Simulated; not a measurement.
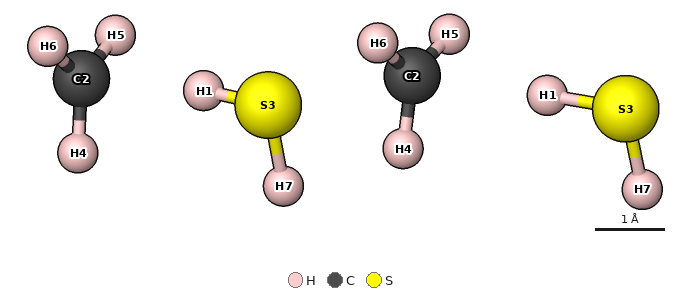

Two geometries of CH5S (multiplicity 2) (started from a transition state, displaced along its imaginary mode), drawn at one scale. One is the start of a relaxation, the other its converged end. Style: ball-and-stick. Shown at a tilt.

Theory: UKS PBE0-D4/def2-TZVP. Settings: force threshold 0.005 eV/Å; at most 200 steps.

Which geometry has the lower energy?

The right one is the relaxed one. After 10 accepted moves (11 points after the start) the energy has fallen by 65.2 kJ/mol. The largest force component goes from 7.3 to 0.00032 eV/Å. The line search rejected the trial step at point 7 of the run, counted from 0. The forces were under the threshold at step 8 (counted from 0), but the run went on from there. H7 moves most after the best rigid fit: 0.31 Å. By element the largest moves are H 0.31 Å, S 0.28 Å, C 0.15 Å. Some distances before and after: H1–S3 1.165 → 1.350 Å, C2–H6 1.100 → 1.081 Å, S3–H7 1.354 → 1.341 Å, C2–H4 1.085 → 1.081 Å.

Time and hardware: the PBE0-D4/def2-TZVP run behind this (7 atoms in its input) took 16 s of wall time on 2 threads (processor not recorded). The program was a development build.
